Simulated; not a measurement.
**Molecular dynamics of BH2O2 (charge +1) (part 2 of 3)**

The same run, continued: BH2O2, charge +1; RKS PBE/def2-SVP. It belongs to a series of runs on one base structure; here: dynamics from the start.

Geometry of the input (Å):
```
O  -0.8441  -0.0127  -0.9554
B  -0.0759  0.0521  0.0466
O  0.5714  0.2002  1.1223
H  -1.1317  -0.7020  -1.5885
H  1.4803  0.4624  1.3750
```

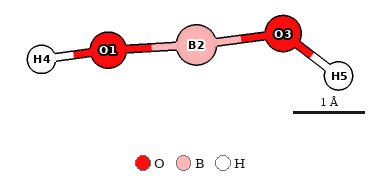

The geometry at step 244 of the log (ball-and-stick view, seen at a tilt; atoms are numbered from 1 in the order of the input).

**The program's output, continued**
```
md step   159: t =    39.75 fs  T =   112.4 K  F+E_penalty+E_count = -4787.82530961 eV  E_kin = 0.072639 eV  (23 SCF iters)
md step   160: t =    40.00 fs  T =   112.2 K  F+E_penalty+E_count = -4787.82662188 eV  E_kin = 0.072499 eV  (23 SCF iters)
md step   161: t =    40.25 fs  T =   108.7 K  F+E_penalty+E_count = -4787.82708604 eV  E_kin = 0.070256 eV  (23 SCF iters)
md step   162: t =    40.50 fs  T =   110.2 K  F+E_penalty+E_count = -4787.82685108 eV  E_kin = 0.071228 eV  (23 SCF iters)
md step   163: t =    40.75 fs  T =   105.1 K  F+E_penalty+E_count = -4787.82592214 eV  E_kin = 0.067945 eV  (23 SCF iters)
md step   164: t =    41.00 fs  T =   106.6 K  F+E_penalty+E_count = -4787.82422548 eV  E_kin = 0.068921 eV  (23 SCF iters)
md step   165: t =    41.25 fs  T =   105.1 K  F+E_penalty+E_count = -4787.82189409 eV  E_kin = 0.067900 eV  (23 SCF iters)
md step   166: t =    41.50 fs  T =   108.3 K  F+E_penalty+E_count = -4787.81920953 eV  E_kin = 0.070012 eV  (23 SCF iters)
md step   167: t =    41.75 fs  T =   104.6 K  F+E_penalty+E_count = -4787.81618422 eV  E_kin = 0.067576 eV  (23 SCF iters)
md step   168: t =    42.00 fs  T =   107.0 K  F+E_penalty+E_count = -4787.81297308 eV  E_kin = 0.069184 eV  (23 SCF iters)
md step   169: t =    42.25 fs  T =   101.3 K  F+E_penalty+E_count = -4787.80990233 eV  E_kin = 0.065446 eV  (23 SCF iters)
md step   170: t =    42.50 fs  T =   101.2 K  F+E_penalty+E_count = -4787.80714130 eV  E_kin = 0.065417 eV  (23 SCF iters)
md step   171: t =    42.75 fs  T =    91.2 K  F+E_penalty+E_count = -4787.80505020 eV  E_kin = 0.058929 eV  (23 SCF iters)
md step   172: t =    43.00 fs  T =    89.6 K  F+E_penalty+E_count = -4787.80395219 eV  E_kin = 0.057891 eV  (23 SCF iters)
md step   173: t =    43.25 fs  T =    97.5 K  F+E_penalty+E_count = -4787.80350137 eV  E_kin = 0.063029 eV  (23 SCF iters)
md step   174: t =    43.50 fs  T =    94.9 K  F+E_penalty+E_count = -4787.80335216 eV  E_kin = 0.061304 eV  (23 SCF iters)
md step   175: t =    43.75 fs  T =    90.7 K  F+E_penalty+E_count = -4787.80360523 eV  E_kin = 0.058635 eV  (23 SCF iters)
md step   176: t =    44.00 fs  T =    91.4 K  F+E_penalty+E_count = -4787.80415019 eV  E_kin = 0.059094 eV  (23 SCF iters)
md step   177: t =    44.25 fs  T =    86.6 K  F+E_penalty+E_count = -4787.80473340 eV  E_kin = 0.056000 eV  (23 SCF iters)
md step   178: t =    44.50 fs  T =    87.9 K  F+E_penalty+E_count = -4787.80549309 eV  E_kin = 0.056781 eV  (23 SCF iters)
md step   179: t =    44.75 fs  T =    81.1 K  F+E_penalty+E_count = -4787.80616638 eV  E_kin = 0.052404 eV  (23 SCF iters)
md step   180: t =    45.00 fs  T =    81.4 K  F+E_penalty+E_count = -4787.80649945 eV  E_kin = 0.052585 eV  (23 SCF iters)
md step   181: t =    45.25 fs  T =    76.0 K  F+E_penalty+E_count = -4787.80649801 eV  E_kin = 0.049100 eV  (23 SCF iters)
md step   182: t =    45.50 fs  T =    72.9 K  F+E_penalty+E_count = -4787.80615186 eV  E_kin = 0.047128 eV  (23 SCF iters)
md step   183: t =    45.75 fs  T =    78.7 K  F+E_penalty+E_count = -4787.80563288 eV  E_kin = 0.050874 eV  (23 SCF iters)
md step   184: t =    46.00 fs  T =    77.1 K  F+E_penalty+E_count = -4787.80515164 eV  E_kin = 0.049817 eV  (23 SCF iters)
md step   185: t =    46.25 fs  T =    77.3 K  F+E_penalty+E_count = -4787.80508053 eV  E_kin = 0.049949 eV  (23 SCF iters)
md step   186: t =    46.50 fs  T =    74.7 K  F+E_penalty+E_count = -4787.80575246 eV  E_kin = 0.048250 eV  (23 SCF iters)
md step   187: t =    46.75 fs  T =    77.3 K  F+E_penalty+E_count = -4787.80727556 eV  E_kin = 0.049938 eV  (23 SCF iters)
md step   188: t =    47.00 fs  T =    81.6 K  F+E_penalty+E_count = -4787.80983113 eV  E_kin = 0.052717 eV  (20 SCF iters)
md step   189: t =    47.25 fs  T =    85.1 K  F+E_penalty+E_count = -4787.81339613 eV  E_kin = 0.054982 eV  (20 SCF iters)
md step   190: t =    47.50 fs  T =    91.3 K  F+E_penalty+E_count = -4787.81770398 eV  E_kin = 0.059024 eV  (23 SCF iters)
md step   191: t =    47.75 fs  T =   103.5 K  F+E_penalty+E_count = -4787.82282767 eV  E_kin = 0.066882 eV  (23 SCF iters)
md step   192: t =    48.00 fs  T =   106.3 K  F+E_penalty+E_count = -4787.82842035 eV  E_kin = 0.068674 eV  (23 SCF iters)
md step   193: t =    48.25 fs  T =   113.1 K  F+E_penalty+E_count = -4787.83410602 eV  E_kin = 0.073097 eV  (23 SCF iters)
md step   194: t =    48.50 fs  T =   131.5 K  F+E_penalty+E_count = -4787.83993312 eV  E_kin = 0.084969 eV  (23 SCF iters)
md step   195: t =    48.75 fs  T =   139.9 K  F+E_penalty+E_count = -4787.84561561 eV  E_kin = 0.090386 eV  (23 SCF iters)
md step   196: t =    49.00 fs  T =   144.5 K  F+E_penalty+E_count = -4787.85078796 eV  E_kin = 0.093368 eV  (23 SCF iters)
md step   197: t =    49.25 fs  T =   157.9 K  F+E_penalty+E_count = -4787.85527102 eV  E_kin = 0.102053 eV  (23 SCF iters)
md step   198: t =    49.50 fs  T =   161.7 K  F+E_penalty+E_count = -4787.85865506 eV  E_kin = 0.104522 eV  (23 SCF iters)
md step   199: t =    49.75 fs  T =   157.9 K  F+E_penalty+E_count = -4787.86046368 eV  E_kin = 0.102051 eV  (23 SCF iters)
md step   200: t =    50.00 fs  T =   145.9 K  F+E_penalty+E_count = -4787.86059864 eV  E_kin = 0.094311 eV  (23 SCF iters)
md step   201: t =    50.25 fs  T =   143.4 K  F+E_penalty+E_count = -4787.85933782 eV  E_kin = 0.092711 eV  (23 SCF iters)
md step   202: t =    50.50 fs  T =   137.1 K  F+E_penalty+E_count = -4787.85687686 eV  E_kin = 0.088630 eV  (23 SCF iters)
md step   203: t =    50.75 fs  T =   129.5 K  F+E_penalty+E_count = -4787.85338906 eV  E_kin = 0.083698 eV  (23 SCF iters)
md step   204: t =    51.00 fs  T =   119.0 K  F+E_penalty+E_count = -4787.84933320 eV  E_kin = 0.076899 eV  (23 SCF iters)
md step   205: t =    51.25 fs  T =   109.1 K  F+E_penalty+E_count = -4787.84514255 eV  E_kin = 0.070481 eV  (23 SCF iters)
md step   206: t =    51.50 fs  T =   107.3 K  F+E_penalty+E_count = -4787.84114252 eV  E_kin = 0.069340 eV  (23 SCF iters)
md step   207: t =    51.75 fs  T =   100.2 K  F+E_penalty+E_count = -4787.83790726 eV  E_kin = 0.064781 eV  (23 SCF iters)
md step   208: t =    52.00 fs  T =    98.0 K  F+E_penalty+E_count = -4787.83580212 eV  E_kin = 0.063336 eV  (23 SCF iters)
md step   209: t =    52.25 fs  T =    99.9 K  F+E_penalty+E_count = -4787.83452159 eV  E_kin = 0.064584 eV  (23 SCF iters)
md step   210: t =    52.50 fs  T =    99.1 K  F+E_penalty+E_count = -4787.83379487 eV  E_kin = 0.064038 eV  (23 SCF iters)
md step   211: t =    52.75 fs  T =   100.7 K  F+E_penalty+E_count = -4787.83351722 eV  E_kin = 0.065107 eV  (23 SCF iters)
md step   212: t =    53.00 fs  T =   101.4 K  F+E_penalty+E_count = -4787.83345525 eV  E_kin = 0.065504 eV  (23 SCF iters)
md step   213: t =    53.25 fs  T =   101.8 K  F+E_penalty+E_count = -4787.83363654 eV  E_kin = 0.065777 eV  (23 SCF iters)
md step   214: t =    53.50 fs  T =    95.1 K  F+E_penalty+E_count = -4787.83391159 eV  E_kin = 0.061436 eV  (23 SCF iters)
md step   215: t =    53.75 fs  T =    90.9 K  F+E_penalty+E_count = -4787.83429356 eV  E_kin = 0.058769 eV  (23 SCF iters)
md step   216: t =    54.00 fs  T =    94.4 K  F+E_penalty+E_count = -4787.83472719 eV  E_kin = 0.061023 eV  (23 SCF iters)
md step   217: t =    54.25 fs  T =    91.4 K  F+E_penalty+E_count = -4787.83478943 eV  E_kin = 0.059069 eV  (23 SCF iters)
md step   218: t =    54.50 fs  T =    93.9 K  F+E_penalty+E_count = -4787.83432613 eV  E_kin = 0.060682 eV  (23 SCF iters)
md step   219: t =    54.75 fs  T =    92.3 K  F+E_penalty+E_count = -4787.83338751 eV  E_kin = 0.059635 eV  (23 SCF iters)
md step   220: t =    55.00 fs  T =    85.0 K  F+E_penalty+E_count = -4787.83228836 eV  E_kin = 0.054948 eV  (23 SCF iters)
md step   221: t =    55.25 fs  T =    83.9 K  F+E_penalty+E_count = -4787.83137364 eV  E_kin = 0.054210 eV  (23 SCF iters)
md step   222: t =    55.50 fs  T =    81.1 K  F+E_penalty+E_count = -4787.83057793 eV  E_kin = 0.052417 eV  (23 SCF iters)
md step   223: t =    55.75 fs  T =    81.8 K  F+E_penalty+E_count = -4787.82993292 eV  E_kin = 0.052842 eV  (23 SCF iters)
md step   224: t =    56.00 fs  T =    83.0 K  F+E_penalty+E_count = -4787.82951588 eV  E_kin = 0.053625 eV  (23 SCF iters)
md step   225: t =    56.25 fs  T =    81.9 K  F+E_penalty+E_count = -4787.82895717 eV  E_kin = 0.052956 eV  (23 SCF iters)
md step   226: t =    56.50 fs  T =    79.7 K  F+E_penalty+E_count = -4787.82812521 eV  E_kin = 0.051517 eV  (23 SCF iters)
md step   227: t =    56.75 fs  T =    73.4 K  F+E_penalty+E_count = -4787.82728272 eV  E_kin = 0.047417 eV  (23 SCF iters)
md step   228: t =    57.00 fs  T =    74.4 K  F+E_penalty+E_count = -4787.82667771 eV  E_kin = 0.048113 eV  (23 SCF iters)
md step   229: t =    57.25 fs  T =    74.2 K  F+E_penalty+E_count = -4787.82641358 eV  E_kin = 0.047986 eV  (23 SCF iters)
md step   230: t =    57.50 fs  T =    72.7 K  F+E_penalty+E_count = -4787.82620424 eV  E_kin = 0.046985 eV  (23 SCF iters)
md step   231: t =    57.75 fs  T =    75.0 K  F+E_penalty+E_count = -4787.82559665 eV  E_kin = 0.048442 eV  (23 SCF iters)
md step   232: t =    58.00 fs  T =    75.6 K  F+E_penalty+E_count = -4787.82451744 eV  E_kin = 0.048855 eV  (23 SCF iters)
md step   233: t =    58.25 fs  T =    80.4 K  F+E_penalty+E_count = -4787.82287612 eV  E_kin = 0.051938 eV  (23 SCF iters)
md step   234: t =    58.50 fs  T =    74.6 K  F+E_penalty+E_count = -4787.82034239 eV  E_kin = 0.048182 eV  (23 SCF iters)
md step   235: t =    58.75 fs  T =    71.8 K  F+E_penalty+E_count = -4787.81708073 eV  E_kin = 0.046419 eV  (23 SCF iters)
md step   236: t =    59.00 fs  T =    63.2 K  F+E_penalty+E_count = -4787.81359695 eV  E_kin = 0.040874 eV  (23 SCF iters)
md step   237: t =    59.25 fs  T =    63.3 K  F+E_penalty+E_count = -4787.81016588 eV  E_kin = 0.040937 eV  (23 SCF iters)
md step   238: t =    59.50 fs  T =    57.0 K  F+E_penalty+E_count = -4787.80665481 eV  E_kin = 0.036825 eV  (23 SCF iters)
md step   239: t =    59.75 fs  T =    54.6 K  F+E_penalty+E_count = -4787.80336630 eV  E_kin = 0.035278 eV  (23 SCF iters)
md step   240: t =    60.00 fs  T =    54.1 K  F+E_penalty+E_count = -4787.80068060 eV  E_kin = 0.034989 eV  (23 SCF iters)
md step   241: t =    60.25 fs  T =    59.2 K  F+E_penalty+E_count = -4787.79907445 eV  E_kin = 0.038267 eV  (23 SCF iters)
md step   242: t =    60.50 fs  T =    59.5 K  F+E_penalty+E_count = -4787.79909206 eV  E_kin = 0.038435 eV  (23 SCF iters)
md step   243: t =    60.75 fs  T =    62.9 K  F+E_penalty+E_count = -4787.80056635 eV  E_kin = 0.040673 eV  (23 SCF iters)
md step   244: t =    61.00 fs  T =    67.4 K  F+E_penalty+E_count = -4787.80344933 eV  E_kin = 0.043534 eV  (23 SCF iters)
md step   245: t =    61.25 fs  T =    74.5 K  F+E_penalty+E_count = -4787.80781505 eV  E_kin = 0.048172 eV  (23 SCF iters)
md step   246: t =    61.50 fs  T =    82.6 K  F+E_penalty+E_count = -4787.81320009 eV  E_kin = 0.053393 eV  (23 SCF iters)
md step   247: t =    61.75 fs  T =    98.7 K  F+E_penalty+E_count = -4787.81932018 eV  E_kin = 0.063779 eV  (23 SCF iters)
md step   248: t =    62.00 fs  T =   102.7 K  F+E_penalty+E_count = -4787.82552453 eV  E_kin = 0.066351 eV  (23 SCF iters)
md step   249: t =    62.25 fs  T =   115.5 K  F+E_penalty+E_count = -4787.83135700 eV  E_kin = 0.074642 eV  (23 SCF iters)
md step   250: t =    62.50 fs  T =   127.5 K  F+E_penalty+E_count = -4787.83669809 eV  E_kin = 0.082415 eV  (23 SCF iters)
md step   251: t =    62.75 fs  T =   140.9 K  F+E_penalty+E_count = -4787.84122642 eV  E_kin = 0.091035 eV  (23 SCF iters)
md step   252: t =    63.00 fs  T =   146.4 K  F+E_penalty+E_count = -4787.84448697 eV  E_kin = 0.094591 eV  (23 SCF iters)
md step   253: t =    63.25 fs  T =   155.7 K  F+E_penalty+E_count = -4787.84634016 eV  E_kin = 0.100630 eV  (23 SCF iters)
md step   254: t =    63.50 fs  T =   154.7 K  F+E_penalty+E_count = -4787.84706226 eV  E_kin = 0.099974 eV  (23 SCF iters)
md step   255: t =    63.75 fs  T =   157.7 K  F+E_penalty+E_count = -4787.84676658 eV  E_kin = 0.101935 eV  (23 SCF iters)
md step   256: t =    64.00 fs  T =   149.8 K  F+E_penalty+E_count = -4787.84568350 eV  E_kin = 0.096810 eV  (23 SCF iters)
md step   257: t =    64.25 fs  T =   150.6 K  F+E_penalty+E_count = -4787.84429092 eV  E_kin = 0.097360 eV  (23 SCF iters)
md step   258: t =    64.50 fs  T =   157.6 K  F+E_penalty+E_count = -4787.84272263 eV  E_kin = 0.101838 eV  (23 SCF iters)
md step   259: t =    64.75 fs  T =   154.5 K  F+E_penalty+E_count = -4787.84142146 eV  E_kin = 0.099856 eV  (23 SCF iters)
md step   260: t =    65.00 fs  T =   147.8 K  F+E_penalty+E_count = -4787.84067112 eV  E_kin = 0.095501 eV  (23 SCF iters)
md step   261: t =    65.25 fs  T =   140.5 K  F+E_penalty+E_count = -4787.84039808 eV  E_kin = 0.090787 eV  (23 SCF iters)
md step   262: t =    65.50 fs  T =   141.5 K  F+E_penalty+E_count = -4787.84087206 eV  E_kin = 0.091447 eV  (24 SCF iters)
md step   263: t =    65.75 fs  T =   148.6 K  F+E_penalty+E_count = -4787.84203271 eV  E_kin = 0.096016 eV  (23 SCF iters)
md step   264: t =    66.00 fs  T =   154.9 K  F+E_penalty+E_count = -4787.84350318 eV  E_kin = 0.100095 eV  (24 SCF iters)
md step   265: t =    66.25 fs  T =   148.9 K  F+E_penalty+E_count = -4787.84486658 eV  E_kin = 0.096255 eV  (24 SCF iters)
md step   266: t =    66.50 fs  T =   150.8 K  F+E_penalty+E_count = -4787.84579304 eV  E_kin = 0.097492 eV  (24 SCF iters)
md step   267: t =    66.75 fs  T =   155.1 K  F+E_penalty+E_count = -4787.84611150 eV  E_kin = 0.100212 eV  (24 SCF iters)
md step   268: t =    67.00 fs  T =   162.5 K  F+E_penalty+E_count = -4787.84584194 eV  E_kin = 0.105048 eV  (24 SCF iters)
md step   269: t =    67.25 fs  T =   164.7 K  F+E_penalty+E_count = -4787.84469999 eV  E_kin = 0.106446 eV  (24 SCF iters)
md step   270: t =    67.50 fs  T =   162.3 K  F+E_penalty+E_count = -4787.84247133 eV  E_kin = 0.104922 eV  (24 SCF iters)
md step   271: t =    67.75 fs  T =   152.0 K  F+E_penalty+E_count = -4787.83920788 eV  E_kin = 0.098269 eV  (24 SCF iters)
md step   272: t =    68.00 fs  T =   138.6 K  F+E_penalty+E_count = -4787.83538639 eV  E_kin = 0.089579 eV  (24 SCF iters)
md step   273: t =    68.25 fs  T =   134.7 K  F+E_penalty+E_count = -4787.83158767 eV  E_kin = 0.087051 eV  (24 SCF iters)
md step   274: t =    68.50 fs  T =   130.2 K  F+E_penalty+E_count = -4787.82825948 eV  E_kin = 0.084124 eV  (24 SCF iters)
md step   275: t =    68.75 fs  T =   142.0 K  F+E_penalty+E_count = -4787.82585250 eV  E_kin = 0.091748 eV  (24 SCF iters)
md step   276: t =    69.00 fs  T =   142.3 K  F+E_penalty+E_count = -4787.82448174 eV  E_kin = 0.091995 eV  (24 SCF iters)
md step   277: t =    69.25 fs  T =   144.7 K  F+E_penalty+E_count = -4787.82430861 eV  E_kin = 0.093551 eV  (24 SCF iters)
md step   278: t =    69.50 fs  T =   152.3 K  F+E_penalty+E_count = -4787.82518495 eV  E_kin = 0.098439 eV  (24 SCF iters)
md step   279: t =    69.75 fs  T =   156.4 K  F+E_penalty+E_count = -4787.82663717 eV  E_kin = 0.101059 eV  (24 SCF iters)
md step   280: t =    70.00 fs  T =   168.2 K  F+E_penalty+E_count = -4787.82857743 eV  E_kin = 0.108701 eV  (24 SCF iters)
md step   281: t =    70.25 fs  T =   165.7 K  F+E_penalty+E_count = -4787.83092125 eV  E_kin = 0.107087 eV  (24 SCF iters)
md step   282: t =    70.50 fs  T =   160.0 K  F+E_penalty+E_count = -4787.83342332 eV  E_kin = 0.103425 eV  (24 SCF iters)
md step   283: t =    70.75 fs  T =   165.6 K  F+E_penalty+E_count = -4787.83569693 eV  E_kin = 0.107001 eV  (23 SCF iters)
md step   284: t =    71.00 fs  T =   172.4 K  F+E_penalty+E_count = -4787.83752117 eV  E_kin = 0.111433 eV  (24 SCF iters)
md step   285: t =    71.25 fs  T =   174.1 K  F+E_penalty+E_count = -4787.83880226 eV  E_kin = 0.112504 eV  (24 SCF iters)
md step   286: t =    71.50 fs  T =   179.8 K  F+E_penalty+E_count = -4787.83943871 eV  E_kin = 0.116231 eV  (24 SCF iters)
md step   287: t =    71.75 fs  T =   180.6 K  F+E_penalty+E_count = -4787.83918077 eV  E_kin = 0.116746 eV  (24 SCF iters)
md step   288: t =    72.00 fs  T =   192.4 K  F+E_penalty+E_count = -4787.83782394 eV  E_kin = 0.124316 eV  (24 SCF iters)
md step   289: t =    72.25 fs  T =   195.5 K  F+E_penalty+E_count = -4787.83523593 eV  E_kin = 0.126373 eV  (23 SCF iters)
md step   290: t =    72.50 fs  T =   203.8 K  F+E_penalty+E_count = -4787.83137378 eV  E_kin = 0.131710 eV  (24 SCF iters)
md step   291: t =    72.75 fs  T =   198.4 K  F+E_penalty+E_count = -4787.82630094 eV  E_kin = 0.128211 eV  (24 SCF iters)
md step   292: t =    73.00 fs  T =   195.1 K  F+E_penalty+E_count = -4787.82046847 eV  E_kin = 0.126094 eV  (24 SCF iters)
md step   293: t =    73.25 fs  T =   187.0 K  F+E_penalty+E_count = -4787.81447588 eV  E_kin = 0.120857 eV  (24 SCF iters)
md step   294: t =    73.50 fs  T =   174.3 K  F+E_penalty+E_count = -4787.80896364 eV  E_kin = 0.112640 eV  (24 SCF iters)
md step   295: t =    73.75 fs  T =   168.8 K  F+E_penalty+E_count = -4787.80449817 eV  E_kin = 0.109078 eV  (24 SCF iters)
md step   296: t =    74.00 fs  T =   165.4 K  F+E_penalty+E_count = -4787.80160395 eV  E_kin = 0.106866 eV  (24 SCF iters)
md step   297: t =    74.25 fs  T =   161.7 K  F+E_penalty+E_count = -4787.80053412 eV  E_kin = 0.104533 eV  (24 SCF iters)
md step   298: t =    74.50 fs  T =   164.1 K  F+E_penalty+E_count = -4787.80106134 eV  E_kin = 0.106065 eV  (24 SCF iters)
md step   299: t =    74.75 fs  T =   157.2 K  F+E_penalty+E_count = -4787.80296151 eV  E_kin = 0.101589 eV  (24 SCF iters)
md step   300: t =    75.00 fs  T =   157.0 K  F+E_penalty+E_count = -4787.80593250 eV  E_kin = 0.101491 eV  (24 SCF iters)
md step   301: t =    75.25 fs  T =   170.7 K  F+E_penalty+E_count = -4787.80959802 eV  E_kin = 0.110337 eV  (24 SCF iters)
md step   302: t =    75.50 fs  T =   180.3 K  F+E_penalty+E_count = -4787.81327712 eV  E_kin = 0.116549 eV  (24 SCF iters)
md step   303: t =    75.75 fs  T =   183.3 K  F+E_penalty+E_count = -4787.81641881 eV  E_kin = 0.118436 eV  (23 SCF iters)
md step   304: t =    76.00 fs  T =   181.2 K  F+E_penalty+E_count = -4787.81890885 eV  E_kin = 0.117088 eV  (24 SCF iters)
md step   305: t =    76.25 fs  T =   186.8 K  F+E_penalty+E_count = -4787.82054382 eV  E_kin = 0.120718 eV  (23 SCF iters)
md step   306: t =    76.50 fs  T =   192.8 K  F+E_penalty+E_count = -4787.82117621 eV  E_kin = 0.124614 eV  (24 SCF iters)
md step   307: t =    76.75 fs  T =   189.8 K  F+E_penalty+E_count = -4787.82091262 eV  E_kin = 0.122639 eV  (24 SCF iters)
md step   308: t =    77.00 fs  T =   192.7 K  F+E_penalty+E_count = -4787.81984654 eV  E_kin = 0.124544 eV  (24 SCF iters)
md step   309: t =    77.25 fs  T =   199.9 K  F+E_penalty+E_count = -4787.81851507 eV  E_kin = 0.129191 eV  (24 SCF iters)
md step   310: t =    77.50 fs  T =   210.6 K  F+E_penalty+E_count = -4787.81754726 eV  E_kin = 0.136117 eV  (24 SCF iters)
md step   311: t =    77.75 fs  T =   202.8 K  F+E_penalty+E_count = -4787.81704973 eV  E_kin = 0.131048 eV  (24 SCF iters)
md step   312: t =    78.00 fs  T =   212.3 K  F+E_penalty+E_count = -4787.81694243 eV  E_kin = 0.137181 eV  (24 SCF iters)
md step   313: t =    78.25 fs  T =   204.2 K  F+E_penalty+E_count = -4787.81726967 eV  E_kin = 0.131987 eV  (24 SCF iters)
md step   314: t =    78.50 fs  T =   216.6 K  F+E_penalty+E_count = -4787.81841711 eV  E_kin = 0.139973 eV  (24 SCF iters)
md step   315: t =    78.75 fs  T =   220.7 K  F+E_penalty+E_count = -4787.82002280 eV  E_kin = 0.142635 eV  (24 SCF iters)
md step   316: t =    79.00 fs  T =   222.6 K  F+E_penalty+E_count = -4787.82197845 eV  E_kin = 0.143846 eV  (24 SCF iters)
md step   317: t =    79.25 fs  T =   234.4 K  F+E_penalty+E_count = -4787.82448918 eV  E_kin = 0.151496 eV  (24 SCF iters)
md step   318: t =    79.50 fs  T =   242.9 K  F+E_penalty+E_count = -4787.82760982 eV  E_kin = 0.156955 eV  (24 SCF iters)
md step   319: t =    79.75 fs  T =   250.6 K  F+E_penalty+E_count = -4787.83138760 eV  E_kin = 0.161995 eV  (24 SCF iters)
md step   320: t =    80.00 fs  T =   257.4 K  F+E_penalty+E_count = -4787.83528870 eV  E_kin = 0.166358 eV  (24 SCF iters)
md step   321: t =    80.25 fs  T =   259.6 K  F+E_penalty+E_count = -4787.83878234 eV  E_kin = 0.167772 eV  (24 SCF iters)
md step   322: t =    80.50 fs  T =   268.9 K  F+E_penalty+E_count = -4787.84150385 eV  E_kin = 0.173814 eV  (24 SCF iters)
md step   323: t =    80.75 fs  T =   264.7 K  F+E_penalty+E_count = -4787.84325133 eV  E_kin = 0.171099 eV  (23 SCF iters)
md step   324: t =    81.00 fs  T =   273.5 K  F+E_penalty+E_count = -4787.84393142 eV  E_kin = 0.176785 eV  (24 SCF iters)
md step   325: t =    81.25 fs  T =   267.0 K  F+E_penalty+E_count = -4787.84333782 eV  E_kin = 0.172557 eV  (24 SCF iters)
md step   326: t =    81.50 fs  T =   269.2 K  F+E_penalty+E_count = -4787.84154642 eV  E_kin = 0.173981 eV  (24 SCF iters)
md step   327: t =    81.75 fs  T =   255.6 K  F+E_penalty+E_count = -4787.83856146 eV  E_kin = 0.165165 eV  (24 SCF iters)
md step   328: t =    82.00 fs  T =   252.9 K  F+E_penalty+E_count = -4787.83453436 eV  E_kin = 0.163421 eV  (24 SCF iters)
```

Cost: the PBE/def2-SVP dynamics run behind this (5 atoms in its input) took 4.6 min (wall time) on one thread of Arm Neoverse V1, with a peak memory of 0.087 GiB. The command was `dft run input.yaml --threads 1 --pin off --max-ram 2048MiB --backend cpu --events-out ev --progress --plain --runs-dir out`. The host was shared, so the time is rough. The program was a development build.
